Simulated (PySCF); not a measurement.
# C₆H₈O₃: runs on many settings

Which settings matter for C₆H₈O₃ (`C[C@@H]1OCC=C1C(=O)O`)?

The runs use PySCF 2.14.0, with density-fitted response routines of our own; the level of theory stands in each step. All values are computed, except where a source is named. Atoms count from 0, in the outputs and in this text.

## Step 1: The molecule as given

17 atoms, charge 0, multiplicity 1; geometry from: GFN2-xTB.

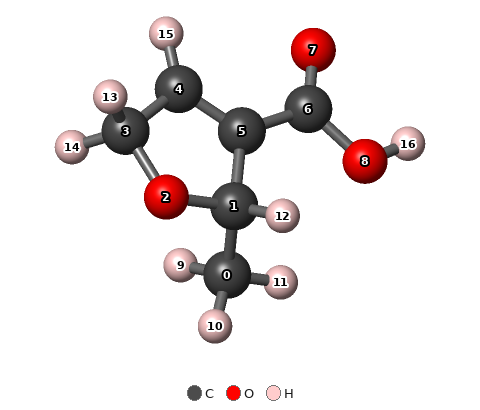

As it starts; carbon dark grey, oxygen red, hydrogen pink, atoms numbered.

## Step 2: Nuclear shieldings: PBE0/pcSseg-1

Job settings and geometry (Å):

```
{"job": {"kind": "nmr", "xc": "PBE0", "basis": "pcSseg-1"}, "charge": 0, "multiplicity": 1}
C     -1.187015    -1.445298     0.138798
C     -0.551297    -0.186470     0.734981
O     -1.460478     0.911793     0.715647
C     -1.050794     1.864108    -0.247978
C      0.320427     1.451597    -0.660254
C      0.625321     0.289680    -0.081386
C      1.896135    -0.428213    -0.214610
O      2.820398    -0.071043    -0.901288
O      1.945144    -1.544365     0.530452
H     -1.437981    -1.278935    -0.906237
H     -2.095989    -1.680727     0.684585
H     -0.494886    -2.277973     0.215429
H     -0.274523    -0.380455     1.779296
H     -1.067703     2.860835     0.209678
H     -1.741176     1.873353    -1.106371
H      0.939101     2.028025    -1.321693
H      2.808317    -1.973880     0.421040
```

Method: GIAO PBE0/pcSseg-1 NMR shielding, non-relativistic, gas phase.

The run is started by

```console
> OMP_NUM_THREADS=1 python probes_run.py task.json out
```

The driver reads the jobs from task.json and runs them one after another.

Standard output:

```text
coarse grid: 14736 points
cycle   1  E = -458.2681099096  dE =  1.658e+00  |g| = 1.046e+00  |ddm| = 3.831e+00
cycle   2  E = -457.8771992322  dE =  3.909e-01  |g| = 1.793e+00  |ddm| = 2.591e+00
cycle   3  E = -458.4503603685  dE = -5.732e-01  |g| = 3.318e-01  |ddm| = 1.894e+00
cycle   4  E = -458.4701382269  dE = -1.978e-02  |g| = 9.352e-02  |ddm| = 3.035e-01
cycle   5  E = -458.4714985982  dE = -1.360e-03  |g| = 2.682e-02  |ddm| = 7.340e-02
cycle   6  E = -458.4716575983  dE = -1.590e-04  |g| = 6.471e-03  |ddm| = 2.792e-02
cycle   7  E = -458.4716655490  dE = -7.951e-06  |g| = 2.488e-03  |ddm| = 7.127e-03
final grid: 143848 points
cycle   8  E = -458.5562224224  dE = -2.081e-05  |g| = 1.647e-02  |ddm| = 3.618e-02
cycle   9  E = -458.5561395493  dE =  8.287e-05  |g| = 2.678e-02  |ddm| = 3.374e-02
cycle  10  E = -458.5562717730  dE = -1.322e-04  |g| = 3.007e-03  |ddm| = 2.261e-02
cycle  11  E = -458.5562734401  dE = -1.667e-06  |g| = 4.523e-04  |ddm| = 2.268e-03
cycle  12  E = -458.5562734713  dE = -3.126e-08  |g| = 2.049e-04  |ddm| = 5.641e-04
cycle  13  E = -458.5562734804  dE = -9.130e-09  |g| = 5.049e-05  |ddm| = 2.197e-04
cycle  14  E = -458.5562734809  dE = -4.818e-10  |g| = 2.153e-05  |ddm| = 5.737e-05
converged SCF energy = -458.5562734809

GIAO shielding tensors (ppm)
atom      isotropic    diamagn.    paramagn.     s11        s22        s33       span
  0 C      163.105     248.660     -85.555    149.686    154.826    184.803     35.117
  1 C      100.057     243.200    -143.143     63.666     89.725    146.781     83.115
  2 O      279.302     398.360    -119.058    190.577    288.546    358.784    168.207
  3 C      106.882     245.299    -138.417     70.047     99.736    150.861     80.814
  4 C       33.659     252.830    -219.172    -76.108     36.327    140.757    216.865
  5 C       43.032     261.775    -218.743    -53.043     63.578    118.561    171.604
  6 C       20.071     243.953    -223.883    -80.022     62.914     77.320    157.341
  7 O      -94.201     401.779    -495.980   -310.780   -237.401    265.578    576.358
  8 O      126.176     392.362    -266.185    -15.335    146.223    247.642    262.977
  9 H       30.708      30.696       0.012     27.607     29.479     35.039      7.431
 10 H       30.243      29.163       1.080     26.461     27.768     36.501     10.040
 11 H       30.095      30.125      -0.029     24.997     29.859     35.430     10.432
 12 H       26.406      30.303      -3.897     23.140     26.076     30.002      6.862
 13 H       26.543      27.766      -1.223     22.296     24.910     32.423     10.127
 14 H       26.490      28.411      -1.921     22.426     24.868     32.177      9.751
 15 H       24.411      32.492      -8.081     22.530     24.020     26.683      4.153
 16 H       25.539      29.223      -3.684     20.521     22.504     33.593     13.072
```

Run time: 50 s. Hardware: 1 thread of Arm Neoverse N1, shared host; peak memory 0.86 GiB.

Shifts follow as δ = σ(reference) − σ, with reference shieldings (ppm) from runs at the same level and on the same kind of geometry: ¹H TMS 31.72, ¹³C TMS 186.9, ¹⁷O H2O 336.1. The references are single molecules in the gas phase, so shifts against H2O, NH3, PH3, H3PO4 or CFCl3 are not on the usual liquid scales and can be off by tens of ppm. Atoms listed in one row are averaged.

```
       atoms                                 environment  σ (ppm)  δ (ppm)  δ scaled to CDCl3
          C6                      carboxylic acid carbon     20.1    166.9              160.9
          C4                  β carbon of a C=C–C=O unit     33.7    153.3              147.7
          C5                  α carbon of a C=C–C=O unit     43.0    143.9              138.5
          C1                  allylic sp3 CH bonded to O    100.1     86.9               82.9
          C3                 allylic sp3 CH2 bonded to O    106.9     80.0               76.2
          C0                               methyl carbon    163.1     23.8               21.3
         H15    hydrogen on a β carbon of a C=C–C=O unit    24.41     7.31               6.99
         H16         hydrogen on an acid hydroxyl oxygen    25.54     6.18                  –
         H12   hydrogen on an allylic sp3 CH bonded to O    26.41     5.31               5.11
         H14  hydrogen on an allylic sp3 CH2 bonded to O    26.49     5.23               5.03
         H13  hydrogen on an allylic sp3 CH2 bonded to O    26.54     5.17               4.98
H9, H10, H11                 hydrogen on a methyl carbon    30.35     1.37               1.40
          O7                             carbonyl oxygen    -94.2    430.3                  –
          O8                        acid hydroxyl oxygen    126.2    209.9                  –
          O2                                ether oxygen    279.3     56.8                  –
```

The scaled column applies a straight-line fit of computed shieldings to shifts measured in CDCl3 (root-mean-square error 0.16 ppm for H, 1.9 ppm for C).

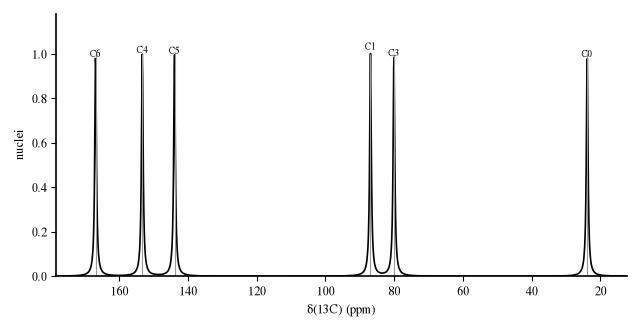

¹³C lines at the computed shifts, without couplings. Lines are broadened to a width of 0.57 ppm (Lorentzian).

Charges from the same density, by scheme (e):

```
atoms  Mulliken    IAO  Hirshfeld  ESP fit
   C0     -0.21  -0.44      -0.13    -0.53
   C1      0.12   0.09       0.04     0.63
   O2     -0.52  -0.41      -0.15    -0.51
   C3      0.17  -0.06       0.01     0.12
   C4     -0.11  -0.11      -0.02    -0.17
   C5     -0.30  -0.09      -0.02    -0.26
   C6      0.56   0.52       0.20     0.69
   O7     -0.40  -0.47      -0.28    -0.53
   O8     -0.37  -0.48      -0.16    -0.59
```

Mulliken charges:

C0 -0.21; C1 0.12; O2 -0.52; C3 0.17; C4 -0.11; C5 -0.30; C6 0.56; O7 -0.40; O8 -0.37; H9 0.10; H10 0.13; H11 0.12; H12 0.13; H13 0.13; H14 0.13; H15 0.09; H16 0.25

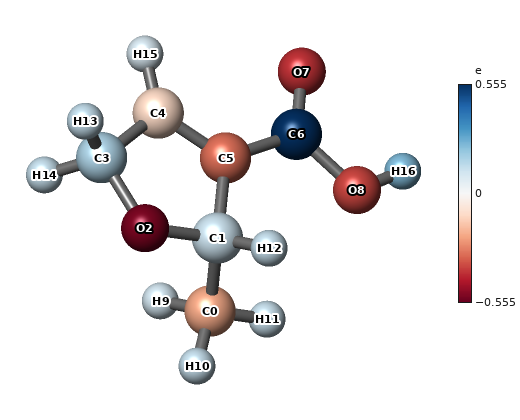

Mulliken charges, as colours on the atoms.

Mayer bond orders: C0–C1 1.01, C1–O2 0.89, O2–C3 0.94, C3–C4 1.04, C4–C5 1.78, C5–C6 0.96, C6–O7 1.97, C6–O8 1.14, C5–C1 0.98.

Ring of atoms C1, O2, C3, C4, C5: NICS(0) -4.0, NICS(1) -2.4, NICS(1)zz -3.2 ppm (means of both faces).

## Step 3: TDDFT and polarisability: PBE0/def2-SVPD

Same as in step 2 but for these lines:

```diff
@@ -1,2 +1,2 @@
-{"job": {"kind": "nmr", "xc": "PBE0", "basis": "pcSseg-1"}, "charge": 0, "multiplicity": 1}
+{"job": {"kind": "uv", "xc": "PBE0", "basis": "def2-SVPD", "nstates": 6, "ntriplets": 2}, "charge": 0, "multiplicity": 1}
 C     -1.187015    -1.445298     0.138798
```

Method: TDDFT PBE0/def2-SVPD, vertical, gas phase, core orbitals frozen in the response.

Standard output:

```text
coarse grid: 14736 points
cycle   1  E = -458.0205556887  dE =  1.576e+00  |g| = 9.986e-01  |ddm| = 7.137e+00
cycle   2  E = -457.6182318482  dE =  4.023e-01  |g| = 1.763e+00  |ddm| = 5.012e+00
cycle   3  E = -458.1970596019  dE = -5.788e-01  |g| = 3.106e-01  |ddm| = 3.744e+00
cycle   4  E = -458.2149993563  dE = -1.794e-02  |g| = 9.213e-02  |ddm| = 5.796e-01
cycle   5  E = -458.2164121153  dE = -1.413e-03  |g| = 2.689e-02  |ddm| = 1.603e-01
cycle   6  E = -458.2165762359  dE = -1.641e-04  |g| = 6.199e-03  |ddm| = 6.140e-02
cycle   7  E = -458.2165836156  dE = -7.380e-06  |g| = 2.443e-03  |ddm| = 1.857e-02
final grid: 143848 points
cycle   8  E = -458.2991947366  dE = -2.685e-05  |g| = 1.545e-02  |ddm| = 2.260e-01
cycle   9  E = -458.2991154238  dE =  7.931e-05  |g| = 2.539e-02  |ddm| = 5.832e-02
cycle  10  E = -458.2992410787  dE = -1.257e-04  |g| = 2.710e-03  |ddm| = 3.703e-02
cycle  11  E = -458.2992425179  dE = -1.439e-06  |g| = 4.521e-04  |ddm| = 4.313e-03
cycle  12  E = -458.2992425517  dE = -3.373e-08  |g| = 1.948e-04  |ddm| = 1.150e-03
cycle  13  E = -458.2992425601  dE = -8.414e-09  |g| = 5.110e-05  |ddm| = 4.892e-04
cycle  14  E = -458.2992425606  dE = -4.936e-10  |g| = 2.283e-05  |ddm| = 1.455e-04
converged SCF energy = -458.2992425606

Static polarisability (au): isotropic 80.602, principal 59.236 82.233 100.338

Singlet excitations
state   eV       nm        f      main configurations
  1   4.5869    270.3   0.05674   H->L 0.91
  2   4.8434    256.0   0.00690   H-1->L 0.77, H-2->L 0.16
  3   6.1396    201.9   0.19580   H-2->L 0.77, H-1->L 0.13
  4   6.5903    188.1   0.00800   H->L+1 0.85, H->L+2 0.13
  5   6.7344    184.1   0.00686   H-4->L 0.72, H-3->L 0.22
  6   7.0576    175.7   0.03012   H-3->L 0.51, H-5->L 0.16, H-4->L 0.14

Triplet excitations (Tamm-Dancoff, eV): 3.4320 4.4240
```

It took 90 s on 1 thread of Arm Neoverse N1, shared host; peak memory 1 GiB.

The orbitals next to the gap, with their largest atomic shares:

```
orbital     eV                       atoms
 HOMO−3  -9.65   O8 40 %, O7 30 %, C6 10 %
 HOMO−2  -8.50   O2 26 %, O7 20 %, C5 18 %
 HOMO−1  -8.27   O7 55 %, C5 10 %, O2 10 %
   HOMO  -7.22   O2 32 %, C3 10 %, C5 10 %
   LUMO  -1.62   C4 26 %, C6 19 %, C5 17 %
 LUMO+1   0.32  O8 30 %, C6 15 %, H16 14 %
 LUMO+2   0.88  C3 18 %, O8 12 %, H14 11 %
```

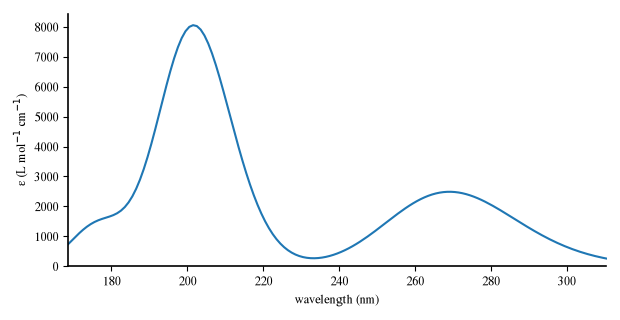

Absorption spectrum: each of the 6 states is a Gaussian band of 0.4 eV half-width at 1/e. Beyond the last state computed it falls off for lack of states.

Ground-state properties from the same run:

```
           property  computed
  dipole moment (D)      0.56
polarisability (Å³)     11.94
 HOMO–LUMO gap (eV)      5.60
      −ε(HOMO) (eV)      7.22
```

## Step 4: Excited states and response: HCTH407/def2-SVPD

Same as in step 3 but for these lines:

```diff
@@ -1,2 +1,2 @@
-{"job": {"kind": "uv", "xc": "PBE0", "basis": "def2-SVPD", "nstates": 6, "ntriplets": 2}, "charge": 0, "multiplicity": 1}
+{"job": {"kind": "uv", "xc": "HCTH407", "basis": "def2-SVPD", "nstates": 12, "ntriplets": 0, "tda": false, "scf": {"guess": "1e", "conv": 1e-15, "max_cycle": 76}}, "charge": 0, "multiplicity": 1}
 C     -1.187015    -1.445298     0.138798
```

Method: TDDFT HCTH407/def2-SVPD, vertical, gas phase, core orbitals frozen in the response.

Standard output:

```text
final grid: 143848 points
cycle   1  E = -289.0298717805  dE =  8.987e+01  |g| = 1.275e+01  |ddm| = 7.678e+02
cycle   2  E = -227.2176787782  dE =  6.181e+01  |g| = 1.850e+01  |ddm| = 7.760e+02
cycle   3  E = -410.2773666098  dE = -1.831e+02  |g| = 1.086e+01  |ddm| = 2.769e+02
cycle   4  E = -440.0199090784  dE = -2.974e+01  |g| = 6.160e+00  |ddm| = 9.684e+01
cycle   5  E = -407.9109221741  dE =  3.211e+01  |g| = 9.577e+00  |ddm| = 7.772e+01
cycle   6  E = -455.7348494988  dE = -4.782e+01  |g| = 3.074e+00  |ddm| = 7.739e+01
cycle   7  E = -448.8068873549  dE =  6.928e+00  |g| = 5.267e+00  |ddm| = 1.454e+01
cycle   8  E = -458.3155267385  dE = -9.509e+00  |g| = 1.376e+00  |ddm| = 1.263e+01
cycle   9  E = -458.2006359908  dE =  1.149e-01  |g| = 1.600e+00  |ddm| = 4.321e+00
cycle  10  E = -458.7070575301  dE = -5.064e-01  |g| = 3.808e-01  |ddm| = 2.749e+00
cycle  11  E = -458.7252601431  dE = -1.820e-02  |g| = 2.671e-01  |ddm| = 1.014e+00
cycle  12  E = -458.7389411717  dE = -1.368e-02  |g| = 5.998e-02  |ddm| = 4.574e-01
cycle  13  E = -458.7391927265  dE = -2.516e-04  |g| = 5.076e-02  |ddm| = 1.751e-01
cycle  14  E = -458.7398080622  dE = -6.153e-04  |g| = 1.780e-02  |ddm| = 1.153e-01
cycle  15  E = -458.7398641341  dE = -5.607e-05  |g| = 7.866e-03  |ddm| = 4.578e-02
cycle  16  E = -458.7398790872  dE = -1.495e-05  |g| = 1.891e-03  |ddm| = 1.869e-02
cycle  17  E = -458.7398797023  dE = -6.150e-07  |g| = 7.395e-04  |ddm| = 4.214e-03
cycle  18  E = -458.7398798124  dE = -1.101e-07  |g| = 1.402e-04  |ddm| = 1.291e-03
cycle  19  E = -458.7398798107  dE =  1.718e-09  |g| = 1.660e-04  |ddm| = 5.856e-04
cycle  20  E = -458.7398798167  dE = -6.058e-09  |g| = 4.269e-05  |ddm| = 3.083e-04
cycle  21  E = -458.7398798171  dE = -3.754e-10  |g| = 6.350e-06  |ddm| = 7.548e-05
cycle  22  E = -458.7398798171  dE =  2.615e-12  |g| = 6.290e-06  |ddm| = 2.434e-05
cycle  23  E = -458.7398798171  dE = -9.663e-12  |g| = 2.705e-06  |ddm| = 1.569e-05
cycle  24  E = -458.7398798171  dE = -1.251e-12  |g| = 6.820e-07  |ddm| = 6.470e-06
cycle  25  E = -458.7398798171  dE =  2.046e-12  |g| = 2.890e-07  |ddm| = 1.967e-06
cycle  26  E = -458.7398798171  dE = -1.592e-12  |g| = 1.355e-07  |ddm| = 6.850e-07
cycle  27  E = -458.7398798171  dE =  1.251e-12  |g| = 6.153e-08  |ddm| = 2.959e-07
cycle  28  E = -458.7398798171  dE = -2.615e-12  |g| = 1.629e-08  |ddm| = 1.092e-07
cycle  29  E = -458.7398798171  dE =  1.137e-12  |g| = 1.696e-08  |ddm| = 3.397e-08
cycle  30  E = -458.7398798171  dE =  0.000e+00  |g| = 1.765e-08  |ddm| = 3.879e-08
converged SCF energy = -458.7398798171

Static polarisability (au): isotropic 84.168, principal 60.914 85.700 105.890

Singlet excitations
state   eV       nm        f      main configurations
  1   3.4996    354.3   0.02189   H->L 0.95
  2   4.2515    291.6   0.00109   H-1->L 0.98
  3   5.3771    230.6   0.00204   H->L+1 0.99
  4   5.5819    222.1   0.12285   H-2->L 0.58, H-4->L 0.28
  5   5.8149    213.2   0.08290   H-4->L 0.38, H-3->L 0.28, H-2->L 0.25
  6   5.9084    209.8   0.00323   H->L+2 1.00
  7   6.1146    202.8   0.00463   H-1->L+1 0.44, H-3->L 0.25, H-4->L 0.19
  8   6.2536    198.3   0.00323   H-5->L 0.78, H-1->L+1 0.17
  9   6.3300    195.9   0.02305   H->L+3 0.38, H-1->L+1 0.24, H-3->L 0.17
 10   6.4322    192.8   0.11816   H->L+3 0.57, H-3->L 0.14, H-1->L+1 0.09
 11   6.6119    187.5   0.00631   H->L+4 0.98
 12   6.6398    186.7   0.00595   H-2->L+1 0.98
```

Wall time 3.4 min (1 thread of Arm Neoverse N1, shared host); peak memory 0.79 GiB.

Despite a poor start guess and a needlessly tight threshold, the SCF converged in 30 cycles.

This run: HOMO -6.03 eV, LUMO -2.69 eV; lowest singlet 3.50 eV.

## Step 5: TDDFT and polarisability: PBE0/def2-SVPD in methanol

Same as in step 4 but for these lines:

```diff
@@ -1,2 +1,2 @@
-{"job": {"kind": "uv", "xc": "HCTH407", "basis": "def2-SVPD", "nstates": 12, "ntriplets": 0, "tda": false, "scf": {"guess": "1e", "conv": 1e-15, "max_cycle": 76}}, "charge": 0, "multiplicity": 1}
+{"job": {"kind": "uv", "xc": "PBE0", "basis": "def2-SVPD", "solvent": "methanol", "nstates": 6, "ntriplets": 0, "tda": true}, "charge": 0, "multiplicity": 1}
 C     -1.187015    -1.445298     0.138798
```

Level: TDA PBE0/def2-SVPD, vertical, IEF-PCM methanol (non-equilibrium linear response), core orbitals frozen in the response.

Standard output:

```text
coarse grid: 14736 points
cycle   1  E = -458.0465250489  dE =  1.550e+00  |g| = 9.771e-01  |ddm| = 7.145e+00
cycle   2  E = -457.7359586822  dE =  3.106e-01  |g| = 1.618e+00  |ddm| = 4.600e+00
cycle   3  E = -458.2191052962  dE = -4.831e-01  |g| = 2.342e-01  |ddm| = 3.314e+00
cycle   4  E = -458.2289395679  dE = -9.834e-03  |g| = 8.058e-02  |ddm| = 4.287e-01
cycle   5  E = -458.2300400809  dE = -1.101e-03  |g| = 2.077e-02  |ddm| = 1.241e-01
cycle   6  E = -458.2301363943  dE = -9.631e-05  |g| = 4.350e-03  |ddm| = 4.696e-02
cycle   7  E = -458.2301402466  dE = -3.852e-06  |g| = 1.146e-03  |ddm| = 1.098e-02
final grid: 143848 points
cycle   8  E = -458.3126946899  dE = -3.190e-05  |g| = 1.470e-02  |ddm| = 2.236e-01
cycle   9  E = -458.3126377123  dE =  5.698e-05  |g| = 2.290e-02  |ddm| = 5.593e-02
cycle  10  E = -458.3127361245  dE = -9.841e-05  |g| = 2.039e-03  |ddm| = 3.315e-02
cycle  11  E = -458.3127369487  dE = -8.241e-07  |g| = 3.989e-04  |ddm| = 3.509e-03
cycle  12  E = -458.3127369738  dE = -2.514e-08  |g| = 1.680e-04  |ddm| = 8.605e-04
cycle  13  E = -458.3127369799  dE = -6.069e-09  |g| = 2.559e-05  |ddm| = 3.617e-04
cycle  14  E = -458.3127369800  dE = -1.240e-10  |g| = 1.028e-05  |ddm| = 8.518e-05
converged SCF energy = -458.3127369800

Static polarisability (au): isotropic 108.109, principal 80.465 108.098 135.764

Singlet excitations
state   eV       nm        f      main configurations
  1   4.6485    266.7   0.09397   H->L 0.90
  2   5.0476    245.6   0.00613   H-1->L 0.51, H-2->L 0.45
  3   6.3491    195.3   0.31467   H-2->L 0.46, H-1->L 0.37
  4   6.6690    185.9   0.01198   H->L+1 0.88, H->L+2 0.09
  5   6.8147    181.9   0.01334   H-4->L 0.85, H-3->L 0.09
  6   7.1094    174.4   0.01054   H-5->L 0.77, H-3->L 0.15
```

It took 76 s on 1 thread of Arm Neoverse N1, shared host; peak memory 1.1 GiB.

This run: HOMO -7.14 eV, LUMO -1.55 eV; lowest singlet 4.65 eV.

(Part 1 of 2 ends here.)
